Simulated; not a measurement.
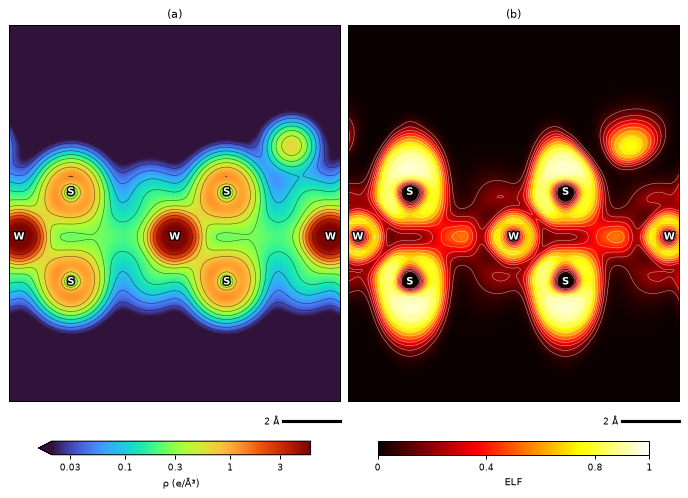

Figure 1: W₄S₈F (slab). (a) valence electron density; (b) electron localisation function on the (110) plane of the calculation cell, a cut from vacuum to vacuum.

A point of a scan over the structure, not its minimum; not relaxed (largest force 0.8 eV/Å); PAW files of the earlier set (soft_1); spin-polarised.

All numbers below come from an electronic-structure code, DFT PBE+D3(BJ), scalar-relativistic, plane waves, PAW.

The density is the valence pseudo-density of a PAW calculation; it isn't the true density close to the nuclei.

```yaml
crystal:
  lattice:
    - [6.31920, 0.00000, 0.00000]
    - [-3.15960, 5.47259, 0.00000]
    - [0.00000, 0.00000, 18.65188]
  atoms:
    - { symbol: W, position: [0.00000, 0.00000, 0.29895] }
    - { symbol: W, position: [0.00000, 0.50000, 0.29895] }
    - { symbol: W, position: [0.50000, 0.00000, 0.29895] }
    - { symbol: W, position: [0.50000, 0.50000, 0.29895] }
    - { symbol: S, position: [0.16667, 0.33333, 0.38344] }
    - { symbol: S, position: [0.16667, 0.83333, 0.38344] }
    - { symbol: S, position: [0.66667, 0.33333, 0.38344] }
    - { symbol: S, position: [0.66667, 0.83333, 0.38344] }
    - { symbol: S, position: [0.16667, 0.33333, 0.21446] }
    - { symbol: S, position: [0.16667, 0.83333, 0.21446] }
    - { symbol: S, position: [0.66667, 0.33333, 0.21446] }
    - { symbol: S, position: [0.66667, 0.83333, 0.21446] }
    - { symbol: F, position: [0.25000, 0.50000, 0.47239] }
```

Read the bonding off the picture.

- Atoms in the plane: W and S.
- Atoms just off the plane (F, 0.8 Å away) can leave unmarked features too.
- W–S (2.41 Å): ρ at the midpoint is about 0.64 e/Å³; the ELF peaks at about 0.85 in the valence shell of S, 0.8 Å from its nucleus, and is about 0.50 at the midpoint.
- The density dies away to nearly zero in the vacuum.
- The features right at W lie inside the PAW spheres, where the map follows smoothed inner orbitals and isn't to be read closely.

Does the calculation make it a metal, or give it a gap?

It is gapless in this calculation (a metal or semimetal).

The PBE+D3(BJ) relaxation behind this (13 atoms in its input) took 3.7 min on 4 threads of Arm Neoverse V1, with a peak memory of 1.8 GiB. Command: `dft run input.yaml --threads 4 --pin off --max-ram 12288MiB --backend cpu --events-out ev --progress --plain --runs-dir out`. The host was shared, and the program was a development build.
